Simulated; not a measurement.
**CO on Sr(110): change of the work function**

Wanted: Δφ(θ) for CO/Sr(110), starting from the hollow site.

Calculated with an electronic-structure code; plane-wave DFT, PBE, built-in PAW, in the first sound run; inputs show where later runs differ.

**1. The structure**

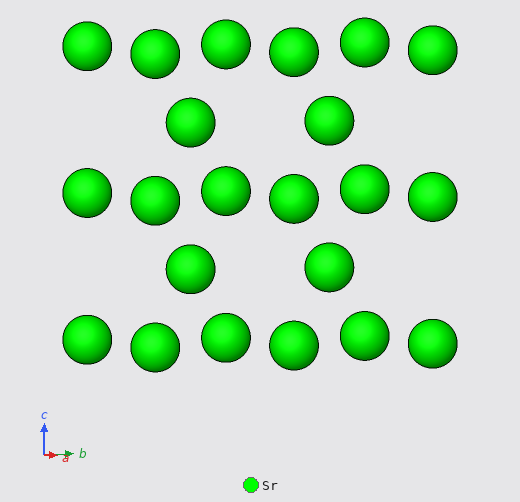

Start, viewed from the side, with the c axis up; strontium green. 1×2×1 cells are drawn. Some periodic images of atoms are drawn too.

The cell holds 5 atoms: 5 Sr. Cell: a = 6.080 Å, b = 4.299 Å, c = 26.598 Å, α = 90.0°, β = 90.0°, γ = 90.0°. Vacuum lies along c.

**2. The clean slab**

The bare slab comes first, as the zero from which every change is counted. The two lowest layers are held at bulk places and the upper ones relax. The dipole correction removes the false field that a one-sided slab makes across the periodic vacuum, so each face gets a flat vacuum level of its own.

input.yaml

```yaml
crystal:
  lattice:
    - [6.08, 0.0, 0.0]
    - [0.0, 4.2992092296, 0.0]
    - [0.0, 0.0, 26.5984184592]
  atoms:
    - { symbol: Sr, position: [0.0, 0.0, 0.3383659827] }
    - { symbol: Sr, position: [0.5, 0.5, 0.4191829913] }
    - { symbol: Sr, position: [0.0, 0.0, 0.5] }
    - { symbol: Sr, position: [0.5, 0.5, 0.5808170087] }
    - { symbol: Sr, position: [0.0, 0.0, 0.6616340173] }
kpoints:
  mp_grid: { grid: [5, 7, 1] }
hamiltonian:
  xc: pbe
scf:
  occupations: { method: fermi_dirac, width: 0.1 }
  convergence: { dr2_threshold: 1.0e-08 }
efield:
  axis: 3
  dipole_correction: true
  ramp_position: 0.97
  ramp_width: 0.06
relax:
  f_tol: 0.02
  max_steps: 60
  constraints: [{ sites: [0, 1] }]
output:
  write_potential: true
  write_density: true
  volumetric_format: npy
```

Run with:

```bash
dft run input.yaml --threads 8 --pin off --max-ram 12288MiB --backend cpu --events-out ev --progress --plain --runs-dir out
```

Numbers of over 12 decimals in the logs are rounded to 6 here.

Log:

```text
Engine: dft, aarch64-unknown-linux-gnu
Pseudopotentials: kind: paw
Pseudopotential: Sr, paw, valence charge 10, recommended cutoff 420 eV (normal), Sr.paw
Functional definition: PBE
  parameter kappa = 0.804
  parameter beta = 0.066725
  exchange = pbe_x(kappa = kappa, mu = beta*pi^2/3)
  correlation = pbe_c(beta = beta)
Crystal: 5 atoms, lattice volume = 695.261 Å³
Basis set: ecut = 420 eV, 13595 PW (Γ), exchange–correlation on 90×60×360 points (8 copies of the dense FFT grid, shifted against one another)
Bands: 30, of which v1, the nominal top of the filled ones, is band 25 counted from 1 (24 counted from 0)
Symmetry: 4 space group operations
k-points: 12 of 35
Non-local potential: Sr, projectors of the file, l = 0: 3, l = 1: 2, l = 2: 2
PAW form: soft (Blöchl's): semilocal exchange-correlation on the pseudo side does not see the compensation charge
PAW one-centre angular grid: Sr, 110 points (default); XC on 64 Gauss nodes
Initial density: superposition of atomic densities (neutral atoms: chi_scale 0, normalization atom), corrected by the library's trained network
Initial wavefunctions: pseudopotential atomic-orbital guess
Functional: x = pbe(κ = 0.804, μ = 0.219515), c = pbe(β = 0.066725)
SCF iter   1: F=—  HF=-17719.960514 eV  |F-HF|=—  |Δ(HF+E_count)|=         —  Δρ=1.97e-3  dr2=8.86e-1  ethr=1.77e-3  p=0.000 e·Å  D=2.26e-14 V/Å  ΔV_dip=-0.00 eV  dr2_dipole=1.44e-10  V_vac-E_F(+/−)=2.28/2.28 eV  ⟨swp⟩=15.1  Hψ=5653  notcnv=0
efield: sawtooth ramp at fractional position 0.9700 (set: `efield.ramp_position`, or a place that a band, a saddle search or an elastic batch's reference lends), width 0.0600; the density the first Hamiltonian is built on has a dipole p = 0.000 e·Å; the dipole correction subtracts the counter field D = 2.26e-14 V/Å, which shifts the + side's vacuum level by -0.00 eV against the − side's; the planar-averaged density in the ramp window peaks in size at 1.1e-6 e/Å³
automatic band count: the SCF goes on with 35 bands, as 30 were too few: the levels above may hold too much charge
preconditioner: auto → LDOS  [metal: Δε(μ)=0.050 eV  Ē_g=2.028 eV  σ=0.100 eV  W_gap=0.12  n_scr=58 (ndim 8)  ℏωp=4.5 eV  f_vac=0.503  D(μ)=7.04/eV (n_scr^D=24)  β→1.0]
SCF iter   2: F=—  HF=-17719.903093 eV  |F-HF|=—  |Δ(HF+E_count)|=   5.74e-2  Δρ=7.47e-4  dr2=1.73e-2  ethr=1.77e-3  p=0.000 e·Å  D=6.87e-7 V/Å  ΔV_dip=-0.00 eV  dr2_dipole=9.21e-10  V_vac-E_F(+/−)=2.54/2.54 eV  ⟨swp⟩=2.2  Hψ=550  notcnv=0
SCF iter   3: F=—  HF=-17719.904657 eV  |F-HF|=—  |Δ(HF+E_count)|=   1.56e-3  Δρ=2.96e-4  dr2=3.81e-3  ethr=3.47e-5  p=0.000 e·Å  D=8.89e-7 V/Å  ΔV_dip=-0.00 eV  dr2_dipole=1.67e-10  V_vac-E_F(+/−)=2.55/2.55 eV  ⟨swp⟩=2.0  Hψ=676  notcnv=0
SCF iter   4: F=—  HF=-17719.904717 eV  |F-HF|=—  |Δ(HF+E_count)|=   6.08e-5  Δρ=9.73e-5  dr2=2.78e-4  ethr=7.62e-6  p=0.000 e·Å  D=3.77e-7 V/Å  ΔV_dip=-0.00 eV  dr2_dipole=7.68e-11  V_vac-E_F(+/−)=2.58/2.58 eV  ⟨swp⟩=2.8  Hψ=624  notcnv=0
SCF iter   5: F=—  HF=-17719.904773 eV  |F-HF|=—  |Δ(HF+E_count)|=   5.59e-5  Δρ=3.95e-5  dr2=2.50e-5  ethr=5.55e-7  p=0.000 e·Å  D=8.67e-8 V/Å  ΔV_dip=-0.00 eV  dr2_dipole=4.04e-12  V_vac-E_F(+/−)=2.59/2.59 eV  ⟨swp⟩=2.0  Hψ=623  notcnv=0
SCF iter   6: F=—  HF=-17719.904765 eV  |F-HF|=—  |Δ(HF+E_count)|=   7.68e-6  Δρ=1.54e-5  dr2=3.52e-6  ethr=5.01e-8  p=-0.000 e·Å  D=-4.57e-9 V/Å  ΔV_dip=0.00 eV  dr2_dipole=4.04e-13  V_vac-E_F(+/−)=2.60/2.60 eV  ⟨swp⟩=2.2  Hψ=721  notcnv=0
SCF iter   7: F=—  HF=-17719.904652 eV  |F-HF|=—  |Δ(HF+E_count)|=   1.13e-4  Δρ=4.31e-6  dr2=2.80e-7  ethr=7.03e-9  p=-0.000 e·Å  D=-2.20e-8 V/Å  ΔV_dip=0.00 eV  dr2_dipole=2.96e-13  V_vac-E_F(+/−)=2.60/2.60 eV  ⟨swp⟩=2.1  Hψ=703  notcnv=0
SCF iter   8: F=—  HF=-17719.904652 eV  |F-HF|=—  |Δ(HF+E_count)|=   2.20e-7  Δρ=1.53e-6  dr2=3.56e-8  ethr=5.60e-10  p=-0.000 e·Å  D=-4.36e-9 V/Å  ΔV_dip=0.00 eV  dr2_dipole=1.11e-15  V_vac-E_F(+/−)=2.60/2.60 eV  ⟨swp⟩=2.7  Hψ=747  notcnv=0
SCF iter   9: F=-17719.904652 eV  HF=-17719.904652 eV  |F-HF|=3.27e-10  |Δ(HF+E_count)|=   9.17e-9  Δρ=3.94e-7  dr2=1.84e-9  ethr=2.00e-11  p=-0.000 e·Å  D=-5.55e-10 V/Å  ΔV_dip=0.00 eV  dr2_dipole=3.86e-14  V_vac-E_F(+/−)=2.60/2.60 eV  ⟨swp⟩=10.9  Hψ=3101  notcnv=0
SCF 1 converged in 9 iterations: F = -17719.904652 eV  dr2 = 1.84e-9
  greatest PAW one-centre occupation: 0.988 electrons in one spin orbital (limit 2), on the Sr atom at site 0 (counted from 0), in its partial waves of l = 0
relax step   1: F+E_penalty+E_count = -17719.90465250 eV  Δ(F+E_penalty+E_count) = +0.000e0 eV  max|allowed force component| = 6.824e-2 eV/Å  Δτ_max = 0.0000 Å  (9 SCF iters, accepted)
Bands: 35, of which v1, the nominal top of the filled ones, is band 25 counted from 1 (24 counted from 0)
Initial density: handed on by an earlier stage of this run
Initial wavefunctions: those handed on with the density
iter 1 solved again at ethr=5.71e-5 eV; its pass at ethr=3.10e-3 eV (dr2=2.85e-2 eV) is discarded
SCF iter   1: F=—  HF=-17719.909044 eV  |F-HF|=—  |Δ(HF+E_count)|=         —  Δρ=3.81e-4  dr2=1.46e-2  ethr=5.71e-5  p=-0.000 e·Å  D=-3.04e-10 V/Å  ΔV_dip=0.00 eV  dr2_dipole=2.89e-3  V_vac-E_F(+/−)=2.60/2.60 eV  ⟨swp⟩=2.0  Hψ=1423  notcnv=0
efield: sawtooth ramp at fractional position 0.9700 (set: `efield.ramp_position`, or a place that a band, a saddle search or an elastic batch's reference lends), width 0.0600; the density the first Hamiltonian is built on has a dipole p = -0.000 e·Å; the dipole correction subtracts the counter field D = -3.04e-10 V/Å, which shifts the + side's vacuum level by +0.00 eV against the − side's; the planar-averaged density in the ramp window peaks in size at 7.3e-7 e/Å³
preconditioner: auto → LDOS  [metal: Δε(μ)=0.029 eV  Ē_g=2.097 eV  σ=0.100 eV  W_gap=0.07  n_scr=58 (ndim 8)  ℏωp=4.5 eV  f_vac=0.502  D(μ)=7.06/eV (n_scr^D=24)  β→1.0]
SCF iter   2: F=—  HF=-17719.908388 eV  |F-HF|=—  |Δ(HF+E_count)|=   6.56e-4  Δρ=1.06e-4  dr2=3.60e-4  ethr=2.93e-5  p=0.002 e·Å  D=6.34e-4 V/Å  ΔV_dip=-0.02 eV  dr2_dipole=6.37e-5  V_vac-E_F(+/−)=2.58/2.60 eV  ⟨swp⟩=1.4  Hψ=427  notcnv=0
SCF iter   3: F=—  HF=-17719.908439 eV  |F-HF|=—  |Δ(HF+E_count)|=   5.08e-5  Δρ=4.61e-5  dr2=6.00e-5  ethr=7.19e-7  p=0.001 e·Å  D=2.26e-4 V/Å  ΔV_dip=-0.01 eV  dr2_dipole=5.11e-9  V_vac-E_F(+/−)=2.59/2.60 eV  ⟨swp⟩=2.2  Hψ=712  notcnv=0
SCF iter   4: F=—  HF=-17719.908428 eV  |F-HF|=—  |Δ(HF+E_count)|=   1.03e-5  Δρ=2.82e-5  dr2=1.17e-5  ethr=1.20e-7  p=0.000 e·Å  D=5.86e-5 V/Å  ΔV_dip=-0.00 eV  dr2_dipole=2.08e-7  V_vac-E_F(+/−)=2.60/2.60 eV  ⟨swp⟩=2.0  Hψ=666  notcnv=0
SCF iter   5: F=—  HF=-17719.908429 eV  |F-HF|=—  |Δ(HF+E_count)|=   1.04e-6  Δρ=3.98e-6  dr2=3.79e-7  ethr=2.34e-8  p=-0.000 e·Å  D=-2.46e-5 V/Å  ΔV_dip=0.00 eV  dr2_dipole=7.02e-8  V_vac-E_F(+/−)=2.60/2.60 eV  ⟨swp⟩=2.0  Hψ=670  notcnv=0
SCF iter   6: F=—  HF=-17719.908324 eV  |F-HF|=—  |Δ(HF+E_count)|=   1.06e-4  Δρ=1.47e-6  dr2=3.99e-8  ethr=7.59e-10  p=-0.000 e·Å  D=-4.05e-5 V/Å  ΔV_dip=0.00 eV  dr2_dipole=2.79e-9  V_vac-E_F(+/−)=2.60/2.60 eV  ⟨swp⟩=2.8  Hψ=667  notcnv=0
SCF iter   7: F=-17719.908324 eV  HF=-17719.908324 eV  |F-HF|=7.20e-10  |Δ(HF+E_count)|=   1.32e-8  Δρ=3.82e-7  dr2=2.28e-9  ethr=2.00e-11  p=-0.000 e·Å  D=-4.43e-5 V/Å  ΔV_dip=0.00 eV  dr2_dipole=1.33e-10  V_vac-E_F(+/−)=2.60/2.60 eV  ⟨swp⟩=11.2  Hψ=3178  notcnv=0
SCF 2 converged in 7 iterations: F = -17719.908324 eV  dr2 = 2.28e-9
  greatest PAW one-centre occupation: 0.988 electrons in one spin orbital (limit 2), on the Sr atom at site 4 (counted from 0), in its partial waves of l = 0
relax step   2: F+E_penalty+E_count = -17719.90832360 eV  Δ(F+E_penalty+E_count) = -3.671e-3 eV  max|allowed force component| = 4.628e-2 eV/Å  Δτ_max = 0.0574 Å  (7 SCF iters, accepted)
SCF iter   1: F=—  HF=-17719.910923 eV  |F-HF|=—  |Δ(HF+E_count)|=         —  Δρ=6.38e-4  dr2=4.15e-2  ethr=8.39e-4  p=-0.000 e·Å  D=-4.43e-5 V/Å  ΔV_dip=0.00 eV  dr2_dipole=1.01e-2  V_vac-E_F(+/−)=2.61/2.61 eV  ⟨swp⟩=7.0  Hψ=1237  notcnv=0
efield: sawtooth ramp at fractional position 0.9700 (set: `efield.ramp_position`, or a place that a band, a saddle search or an elastic batch's reference lends), width 0.0600; the density the first Hamiltonian is built on has a dipole p = -0.000 e·Å; the dipole correction subtracts the counter field D = -4.43e-5 V/Å, which shifts the + side's vacuum level by +0.00 eV against the − side's; the planar-averaged density in the ramp window peaks in size at 7.1e-7 e/Å³
preconditioner: auto → LDOS  [metal: Δε(μ)=0.036 eV  Ē_g=2.085 eV  σ=0.100 eV  W_gap=0.09  n_scr=58 (ndim 8)  ℏωp=4.5 eV  f_vac=0.506  D(μ)=7.02/eV (n_scr^D=24)  β→1.0]
SCF iter   2: F=—  HF=-17719.910676 eV  |F-HF|=—  |Δ(HF+E_count)|=   2.47e-4  Δρ=1.84e-4  dr2=3.59e-3  ethr=8.30e-5  p=0.005 e·Å  D=1.29e-3 V/Å  ΔV_dip=-0.03 eV  dr2_dipole=1.91e-3  V_vac-E_F(+/−)=2.57/2.60 eV  ⟨swp⟩=2.2  Hψ=588  notcnv=0
SCF iter   3: F=—  HF=-17719.910792 eV  |F-HF|=—  |Δ(HF+E_count)|=   1.16e-4  Δρ=7.26e-5  dr2=1.79e-4  ethr=7.19e-6  p=0.002 e·Å  D=4.07e-4 V/Å  ΔV_dip=-0.01 eV  dr2_dipole=2.69e-5  V_vac-E_F(+/−)=2.59/2.60 eV  ⟨swp⟩=1.8  Hψ=442  notcnv=0
SCF iter   4: F=—  HF=-17719.910836 eV  |F-HF|=—  |Δ(HF+E_count)|=   4.37e-5  Δρ=4.44e-5  dr2=4.99e-5  ethr=3.58e-7  p=-0.000 e·Å  D=-3.32e-5 V/Å  ΔV_dip=0.00 eV  dr2_dipole=2.41e-6  V_vac-E_F(+/−)=2.60/2.60 eV  ⟨swp⟩=2.4  Hψ=705  notcnv=0
SCF iter   5: F=—  HF=-17719.910808 eV  |F-HF|=—  |Δ(HF+E_count)|=   2.80e-5  Δρ=9.45e-6  dr2=5.78e-6  ethr=9.98e-8  p=-0.000 e·Å  D=-1.11e-4 V/Å  ΔV_dip=0.00 eV  dr2_dipole=1.63e-6  V_vac-E_F(+/−)=2.60/2.60 eV  ⟨swp⟩=2.0  Hψ=599  notcnv=0
SCF iter   6: F=—  HF=-17719.910688 eV  |F-HF|=—  |Δ(HF+E_count)|=   1.20e-4  Δρ=2.93e-6  dr2=1.19e-7  ethr=1.16e-8  p=-0.001 e·Å  D=-1.61e-4 V/Å  ΔV_dip=0.00 eV  dr2_dipole=3.19e-10  V_vac-E_F(+/−)=2.60/2.60 eV  ⟨swp⟩=2.0  Hψ=511  notcnv=0
SCF iter   7: F=—  HF=-17719.910688 eV  |F-HF|=—  |Δ(HF+E_count)|=   4.27e-8  Δρ=7.51e-7  dr2=1.11e-8  ethr=2.00e-11  p=-0.001 e·Å  D=-1.74e-4 V/Å  ΔV_dip=0.00 eV  dr2_dipole=1.06e-9  V_vac-E_F(+/−)=2.60/2.60 eV  ⟨swp⟩=11.8  Hψ=3407  notcnv=0
SCF iter   8: F=-17719.910688 eV  HF=-17719.910688 eV  |F-HF|=1.29e-9  |Δ(HF+E_count)|=   4.09e-9  Δρ=3.52e-7  dr2=1.98e-9  ethr=2.00e-11  p=-0.001 e·Å  D=-1.74e-4 V/Å  ΔV_dip=0.00 eV  dr2_dipole=1.67e-10  V_vac-E_F(+/−)=2.60/2.60 eV  ⟨swp⟩=10.4  Hψ=2773  notcnv=0
SCF 3 converged in 8 iterations: F = -17719.910688 eV  dr2 = 1.98e-9
relax step   3: F+E_penalty+E_count = -17719.91068772 eV  Δ(F+E_penalty+E_count) = -2.364e-3 eV  max|allowed force component| = 3.229e-3 eV/Å  Δτ_max = 0.1028 Å  (8 SCF iters, accepted)
NSCF: frozen V_eff on 12 k-points
the band table was solved once a step of the walk had ended and its energy, with any forces and stress, was formed, with the checks that follow a solve (2354 applications of the Hamiltonian). They found nothing against the state; the energy, forces and stress were not computed again (output.eigenvalues in the input reference)
WARN: The output density's exchange-correlation potential varies sharply where the density is thin. Do not read a vacuum level from v_tot or v_xc, or from such a field of the output density. On a cell that repeats whose density bears no net charge and no dipole along the vacuum's axis use v_es (v_loc + v_h of the components); under efield.dipole_correction with no amplitude use v_es + v_field, which holds any externa [...]
SCF converged after 8 iterations
Free energy (F): -17719.910688 eV
Harris-Foulkes:  -17719.910688 eV  (|F-HF|=1.29e-9)
Internal energy: -17719.676425 eV  (E = F + TS)
E sigma→0 (E₀):  -17719.793556 eV
Entropy (-TS):   -0.234263 eV (-46.853 meV/atom)
Fermi energy:    0.521586 eV
Dipole field:    D = -0.000165 V/Å  (p = -0.000634 e·Å, saw-weighted, corrected)
Work function:   Φ+ = 2.6023 eV   Φ− = 2.5979 eV
Levels:          The Fermi level and band energies are counted from a zero that moves with the ramp; work functions are not
--- Per-component energies (eV) ---
  E_band       = -918.417114
  E_kinetic    = 1203.438158
  E_local      = -18087.069217  (includes V_loc(G=0)·N_el)
  E_nonlocal   = 1014.875268
  E_hartree    = 7973.460487
  E_xc         = -853.687105
  E_vxc        = -792.957037  (∫ρ·V_xc dr)
  E_paw        = -13473.628712  (= ΣΔE_a)
  E_vpaw       = -203.622163  (= ΣTr[D̂ρ^β])
  E_aug_tail   = -0.000006  (compensation charges beyond the density's cutoff)
  E_efield     = 0.000000  (sawtooth field / dipole correction)
  E_vefield    = -0.000521  (∫n·V_field dr)
  E_ewald      = 4502.934702
  E_smearing   = -0.234263  (= −TS)
  E_closure    = 0.000000  (closes the sum)
  Σ components = -17719.910688   (vs F -17719.910688, Δ=0.00e0)
--- Forces (eV/Å), atoms counted from 1 ---
  atom   1  Sr     0.00000000     0.00000000     0.04449179
  atom   2  Sr     0.00000000    -0.00000000    -0.04809170
  atom   3  Sr     0.00000000    -0.00000000    -0.00170732
  atom   4  Sr     0.00000000     0.00000000     0.00207146
  atom   5  Sr     0.00000000     0.00000000     0.00322918
  max |Σ_I F_I| component: 6.59e-6 eV/Å
--- Band table (eV; the first three rows and the last of 12) ---
  k-point 0: bands = [... 21 lower, -2.1132, -1.0489, 0.0394, 0.1377, 0.7367, 0.7671, 1.3031, 1.3643, ... 6 higher]
  k-point 1: bands = [... 21 lower, -1.9118, -0.8654, 0.1928, 0.3057, 0.8322, 0.8631, 1.2225, 1.2856, ... 6 higher]
  k-point 2: bands = [... 21 lower, -1.3557, -0.4026, 0.4169, 0.5667, 0.9182, 1.0215, 1.0567, 1.1352, ... 6 higher]
  k-point 11: bands = [... 21 lower, -0.2266, -0.0354, 0.4709, 0.5286, 0.6641, 0.6709, 0.9219, 0.9998, ... 6 higher]
--- Relaxed structure (3 steps of the walk, 3 accepted, 0 SCFs on fresh bases) ---
  F+E_penalty+E_count = -17719.91068772 eV   max|allowed force component| = 3.229e-3 eV/Å
  atoms:
    - { symbol: Sr, position: [0.0, 0.0, 0.338366] }
    - { symbol: Sr, position: [0.5, 0.500000, 0.4191829913] }
    - { symbol: Sr, position: [0.0, -7.919691017629892e-19, 0.497694] }
    - { symbol: Sr, position: [0.5, 0.500000, 0.577279] }
    - { symbol: Sr, position: [0.0, -2.0683342378063415e-18, 0.655612] }
```

Elapsed: 11 s, on 8 threads of Arm Neoverse V2, shared host; peak memory 1.3 GiB; 85 s of CPU time.

The steps of the relaxation:

| step | energy less that of the first step (eV) | largest force component (eV/Å) |
| --- | --- | --- |
| 1 | 0.0000 | 0.0682 |
| 2 | -0.0037 | 0.0463 |
| 3 | -0.0060 | 0.0032 |

Forces are held to the 4 operations that the run works with; a distortion that breaks them can't arise in this run.

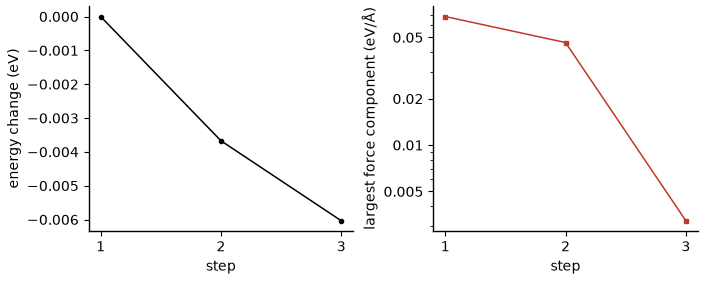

Energy and largest force along the relaxation.

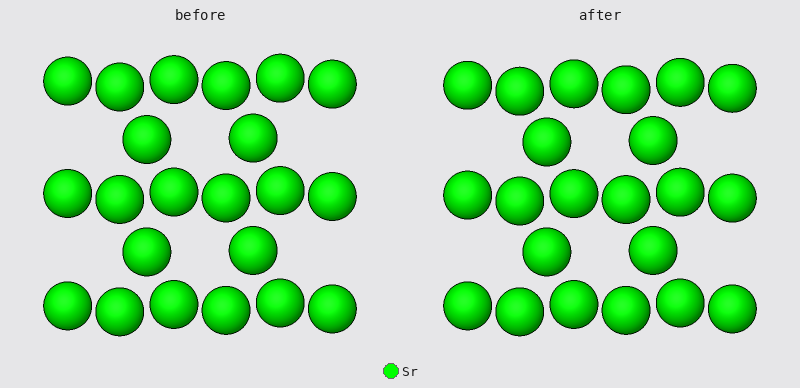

The structure before and after the relaxation, drawn at the same scale.

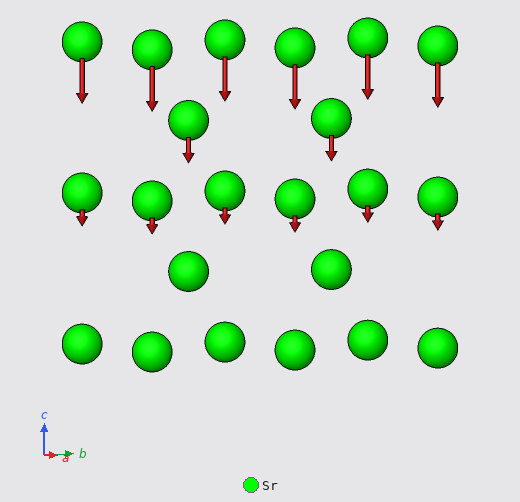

Displacements in the relaxation, exaggerated; the longest in the cell stands for 0.16 Å. 1×2×1 cells are drawn. Some periodic images of atoms are drawn too.

The atoms that moved most (Å):

```csv
atom,dx,dy,dz,length
Sr5,0.000,0.000,-0.160,0.160
Sr4,0.000,0.000,-0.094,0.094
Sr3,0.000,0.000,-0.061,0.061
```

Numbers from this step:

- energy at zero smearing: -17719.7936 eV
- work function, upper face: 2.602 eV
- dipole along the normal: -6.34e-4 e·Å

Running mean over 2.15 Å of the planar mean; the ramp of the sawtooth is left out. Table of electron's electrostatic potential energy less the Fermi level by z:

| z (Å) | electron's electrostatic potential energy less the Fermi level (eV) |
| --- | --- |
| 4 | 2.59 |
| 6 | 2.45 |
| 8 | -1.40 |
| 10 | -4.06 |
| 12 | -4.16 |
| 14 | -4.03 |
| 16 | -4.21 |
| 18 | -3.11 |
| 20 | 2.29 |
| 22 | 2.59 |

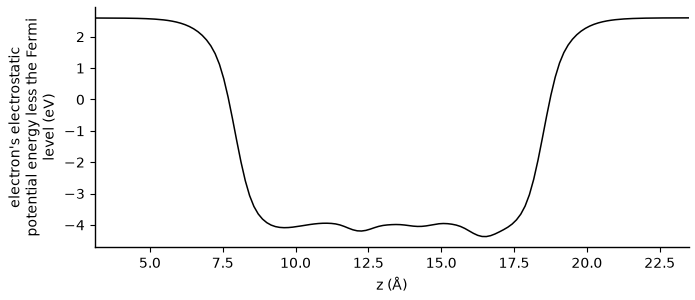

Electron's electrostatic potential energy less the Fermi level, plotted against z.

The relaxation took 3 steps and lowered the energy by 0.0060 eV; the largest force on the free atoms ends at 0.0032 eV/Å.

The work function of the upper face is 2.60 eV.

[end of part 1 of 6]

[Logs are printed without paths, hosts, clocks, repeated set-up lines and the standing remarks that a program may print on its own settings, such as how far it seeks lower states.]

[Hosts, paths, dates, database ids (printed as entryN), source tags and the programs' standing remarks are cut or masked in the printed files.]

[Maps of the electrostatic potential energy from the program leave out the sawtooth potential of an applied field or a dipole correction, so their vacuum need not be flat; planar profiles and work functions include it.]
